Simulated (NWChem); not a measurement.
# NMR shielding calculation, with input and output: SiHF (part 1 of 3)

System: SiHF.
Method: PBE0/def2-SVPD, RKS, dispersion D2 (NWChem 7.3.0).

The geometry comes from this level: PBE0-D4/def2-TZVP.

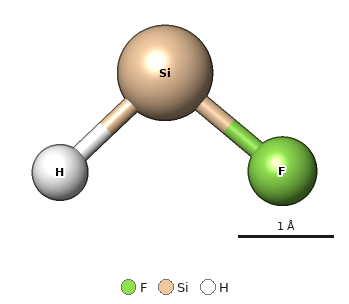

Fig. 1: The structure (ball-and-stick view, seen on its broad side). Bond lengths as drawn: F–Si 1.61 Å and H–Si 1.54 Å.

The input:
```
echo
start test
title "FHSi"
memory total 2200 mb
geometry noautosym nocenter noautoz
 F       -1.090200       0.024400      -0.602300
 Si       0.186800       0.629400       0.173800
 H        0.892400      -0.718600       0.415300
end
basis "ao basis" spherical bse
 * library def2-SVPD
end
dft
 xc pbe0
 disp vdw 2
 grid fine
 convergence energy 1e-05
 mulliken
end
property
 shielding
end
task dft property
```

Launch command:
```bash
nwchem test.nw > test.out
```

Log:
```
============================== echo of input deck ==============================
echo
start test
title "FHSi"
memory total 2200 mb
geometry noautosym nocenter noautoz
 F       -1.090200       0.024400      -0.602300
 Si       0.186800       0.629400       0.173800
 H        0.892400      -0.718600       0.415300
end
basis "ao basis" spherical bse
 * library def2-SVPD
end
dft
 xc pbe0
 disp vdw 2
 grid fine
 convergence energy 1e-05
 mulliken
end
property
 shielding
end
task dft property
================================================================================

             Northwest Computational Chemistry Package (NWChem) 7.3.0
             --------------------------------------------------------

           Job information
           ---------------

    nwchem branch   = 7.3.0
    use scalapack   = T
    input           = test.nw
    prefix          = test.
    data base       = ./test.db
    status          = startup
    nproc           =        1

           Memory information
           ------------------

    heap     =     72089594 doubles =      550.0 Mbytes
    stack    =     72089599 doubles =      550.0 Mbytes
    global   =    144179200 doubles =     1100.0 Mbytes (distinct from heap & stack)
    total    =    288358393 doubles =     2200.0 Mbytes
    verify   = yes
    hardfail = no

           Directory information
           ---------------------

  0 permanent = .
  0 scratch   = .

                                NWChem Input Module
                                -------------------

                                       FHSi
                                       ----

 Scaling coordinates for geometry "geometry" by  1.889725989
 (inverse scale =  0.529177249)

                             Geometry "geometry" -> ""
                             -------------------------

 Output coordinates in angstroms (scale by  1.889725989 to convert to a.u.)

  No.       Tag          Charge          X              Y              Z
 ---- ---------------- ---------- -------------- -------------- --------------
    1 F                    9.0000    -1.09020000     0.02440000    -0.60230000
    2 Si                  14.0000     0.18680000     0.62940000     0.17380000
    3 H                    1.0000     0.89240000    -0.71860000     0.41530000

      Atomic Mass
      -----------

      F                 18.998400
      Si                27.976930
      H                  1.007825

 Effective nuclear repulsion energy (a.u.)      48.1945788398

            Nuclear Dipole moment (a.u.)
            ----------------------------
        X                 Y               Z
 ---------------- ---------------- ----------------
   -11.9132105772    15.7085362527    -4.8607531878

            XYZ format geometry
            -------------------
     3
 geometry
 F                    -1.09020000     0.02440000    -0.60230000
 Si                    0.18680000     0.62940000     0.17380000
 H                     0.89240000    -0.71860000     0.41530000

 ==============================================================================
                                internuclear distances
 ------------------------------------------------------------------------------
       center one      |      center two      | atomic units |  angstroms
 ------------------------------------------------------------------------------
    2 Si               |   1 F                |     3.04656  |     1.61217
    3 H                |   2 Si               |     2.91122  |     1.54055
 ------------------------------------------------------------------------------
                         number of included internuclear distances:          2
 ==============================================================================

 ==============================================================================
                                 internuclear angles
 ------------------------------------------------------------------------------
        center 1       |       center 2       |       center 3       |  degrees
 ------------------------------------------------------------------------------
    1 F                |   2 Si               |   3 H                |    96.31
 ------------------------------------------------------------------------------
                            number of included internuclear angles:          1
 ==============================================================================

 Summary of "ao basis" -> "" (spherical)
 ------------------------------------------------------------------------------
       Tag                 Description            Shells   Functions and Types
 ---------------- ------------------------------  ------  ---------------------
 *                         def2-SVPD                  on all atoms

                              NWChem Property Module
                              ----------------------

                                       FHSi

  itol2e modified to match energy
  convergence criterion.

                                 NWChem DFT Module
                                 -----------------

                                       FHSi

                      Basis "ao basis" -> "ao basis" (spherical)
                      -----
  [basis functions not shown]

 Summary of "ao basis" -> "ao basis" (spherical)
 ------------------------------------------------------------------------------
       Tag                 Description            Shells   Functions and Types
 ---------------- ------------------------------  ------  ---------------------
 F                         def2-SVPD                 9       23   4s3p2d
 Si                        def2-SVPD                10       24   5s3p2d
 H                         def2-SVPD                 4        8   2s2p

 Summary of "ao basis" -> "ao basis" (spherical)
 ------------------------------------------------------------------------------
       Tag                 Description            Shells   Functions and Types
 ---------------- ------------------------------  ------  ---------------------
 F                         def2-SVPD                 9       23   4s3p2d
 Si                        def2-SVPD                10       24   5s3p2d
 H                         def2-SVPD                 4        8   2s2p

  Caching 1-el integrals
  itol2e modified to match energy
  convergence criterion.

            General Information
            -------------------
          SCF calculation type: DFT
          Wavefunction type:  closed shell.
          No. of atoms     :     3
          No. of electrons :    24
           Alpha electrons :    12
            Beta electrons :    12
          Charge           :     0
          Spin multiplicity:     1
          Use of symmetry is: off; symmetry adaption is: off
          Maximum number of iterations:  50
          AO basis - number of functions:    55
                     number of shells:    23
          Convergence on energy requested:  1.00D-07
          Convergence on density requested:  1.00D-05
          Convergence on gradient requested:  5.00D-04

              XC Information
              --------------
                         PBE0 Method XC Functional
                     Hartree-Fock (Exact) Exchange  0.250
          PerdewBurkeErnzerhof Exchange Functional  0.750
            Perdew 1991 LDA Correlation Functional  1.000 local
           PerdewBurkeErnz. Correlation Functional  1.000 non-local

             Grid Information
             ----------------
          Grid used for XC integration:  fine
          Radial quadrature: Mura-Knowles
          Angular quadrature: Lebedev.
          Tag              B.-S. Rad. Rad. Pts. Rad. Cut. Ang. Pts.
          ---              ---------- --------- --------- ---------
          F                   0.50       70          10.0       590
          Si                  1.10      123           9.0       770
          H                   0.35       60          10.0       590
          Grid pruning is: on
          Number of quadrature shells:   253
          Spatial weights used:  Erf1

          Convergence Information
          -----------------------
          Convergence aids based upon iterative change in
          total energy or number of iterations.
          Levelshifting, if invoked, occurs when the
          HOMO/LUMO gap drops below (HL_TOL):  1.00D-02
          DIIS, if invoked, will attempt to extrapolate
          using up to (NFOCK): 10 stored Fock matrices.

                    Damping( 0%)  Levelshifting(0.5)       DIIS
                  --------------- ------------------- ---------------
          dE  on:    start            ASAP                start
          dE off:    2 iters         50 iters            50 iters

      Screening Tolerance Information
      -------------------------------
          Density screening/tol_rho:  1.00D-11
          AO Gaussian exp screening on grid/accAOfunc:  16
          CD Gaussian exp screening on grid/accCDfunc:  20
          XC Gaussian exp screening on grid/accXCfunc:  20
          Schwarz screening/accCoul:  1.00D-08

      Dispersion Parameters
      ---------------------

          s6 scale factor :        0.600000000000
              vdW contrib :       -0.000284303532

      Superposition of Atomic Density Guess
      -------------------------------------

 Sum of atomic energies:        -388.53538565

      Non-variational initial energy
      ------------------------------

 Total energy =    -388.623258
 1-e energy   =    -635.642599
 2-e energy   =     198.824763
 HOMO         =      -0.230148
 LUMO         =      -0.055543

   Time after variat. SCF:      0.2

     ---------------------------------------------
      Total Density - Mulliken Population Analysis
     ---------------------------------------------

    Atom       Charge   Shell Charges
 -----------   ------   -------------------------------------------------------
    1 F    9     9.74   1.99  1.16  0.77  0.04  3.53  2.11  0.12  0.00  0.02
    2 Si  14    13.10   2.00  1.99  1.20  0.48  0.07  5.93  0.64  0.67  0.11  0.02
    3 H    1     1.16   0.75  0.36  0.01  0.04
   Time prior to 1st pass:      0.2

 Grid_pts file          = ./test.gridpts.0
 Record size in doubles =  12289        No. of grid_pts per rec  =   3070
 Max. records in memory =     71        Max. recs in file   = *********

           Memory utilization after 1st SCF pass:
           Heap Space remaining (MW):       37.66            37660074
          Stack Space remaining (MW):       72.09            72089164

   convergence    iter        energy       DeltaE   RMS-Dens  Diis-err    time
 ---------------- ----- ----------------- --------- --------- ---------  ------
 d= 0,ls=0.0,diis     1   -389.4938680378 -4.38D+02  2.01D-02  3.95D-01     0.8
 d= 0,ls=0.0,diis     2   -389.4271265676  6.67D-02  9.85D-03  1.30D+00     1.3
 d= 0,ls=0.0,diis     3   -389.5421543939 -1.15D-01  1.65D-03  4.15D-03     1.8
 d= 0,ls=0.0,diis     4   -389.5426084864 -4.54D-04  4.16D-04  3.31D-04     2.4
 d= 0,ls=0.0,diis     5   -389.5426512762 -4.28D-05  5.72D-05  1.92D-06     2.9
 d= 0,ls=0.0,diis     6   -389.5426517114 -4.35D-07  1.52D-05  2.25D-07     3.4
 d= 0,ls=0.0,diis     7   -389.5426517614 -5.00D-08  1.56D-06  1.39D-09     3.9

         Total DFT energy =     -389.542651761404
      One electron energy =     -636.448123137167
           Coulomb energy =      230.185567496714
    Exchange-Corr. energy =      -31.474390657268
 Nuclear repulsion energy =       48.194578839848

    Dispersion correction =       -0.000284303532

 Numeric. integr. density =       24.000000364421

     Total iterative time =      3.7s

                       DFT Final Molecular Orbital Analysis
                       ------------------------------------

 Vector    1  Occ=2.000000D+00  E=-6.630594D+01
              MO Center=  1.9D-01,  6.3D-01,  1.7D-01, r^2= 4.7D-03
   Bfn.  Coefficient  Atom+Function         Bfn.  Coefficient  Atom+Function
  ----- ------------  ---------------      ----- ------------  ---------------
    24      0.994750  2 Si s

 Vector    2  Occ=2.000000D+00  E=-2.478659D+01
              MO Center= -1.1D+00,  2.4D-02, -6.0D-01, r^2= 1.2D-02
   Bfn.  Coefficient  Atom+Function         Bfn.  Coefficient  Atom+Function
  ----- ------------  ---------------      ----- ------------  ---------------
     1      0.988884  1 F  s                  2     -0.039900  1 F  s
     3      0.025075  1 F  s

 Vector    3  Occ=2.000000D+00  E=-5.389638D+00
              MO Center=  1.8D-01,  6.3D-01,  1.7D-01, r^2= 1.1D-01
   Bfn.  Coefficient  Atom+Function         Bfn.  Coefficient  Atom+Function
  ----- ------------  ---------------      ----- ------------  ---------------
    25      1.020574  2 Si s                 24      0.293816  2 Si s
    26     -0.057633  2 Si s                 27      0.056769  2 Si s

 Vector    4  Occ=2.000000D+00  E=-3.730299D+00
              MO Center=  1.9D-01,  6.3D-01,  1.7D-01, r^2= 1.0D-01
   Bfn.  Coefficient  Atom+Function         Bfn.  Coefficient  Atom+Function
  ----- ------------  ---------------      ----- ------------  ---------------
    31      0.857136  2 Si pz                29     -0.475707  2 Si px
    30     -0.095446  2 Si py                34      0.041759  2 Si pz

 Vector    5  Occ=2.000000D+00  E=-3.726607D+00
              MO Center=  1.9D-01,  6.3D-01,  1.7D-01, r^2= 1.0D-01
   Bfn.  Coefficient  Atom+Function         Bfn.  Coefficient  Atom+Function
  ----- ------------  ---------------      ----- ------------  ---------------
    29      0.852565  2 Si px                31      0.483069  2 Si pz
    30      0.088887  2 Si py                32      0.047134  2 Si px
    34      0.026835  2 Si pz

 Vector    6  Occ=2.000000D+00  E=-3.720423D+00
              MO Center=  1.9D-01,  6.3D-01,  1.7D-01, r^2= 1.0D-01
   Bfn.  Coefficient  Atom+Function         Bfn.  Coefficient  Atom+Function
  ----- ------------  ---------------      ----- ------------  ---------------
    30      0.976268  2 Si py                29     -0.124538  2 Si px
    33      0.048158  2 Si py                31      0.039594  2 Si pz
```

Timing: the NWChem run behind this (3 atoms in its input) took 23 s on one thread of Intel Xeon Platinum 8175M (Skylake/Cascade Lake). The host was shared with other jobs.
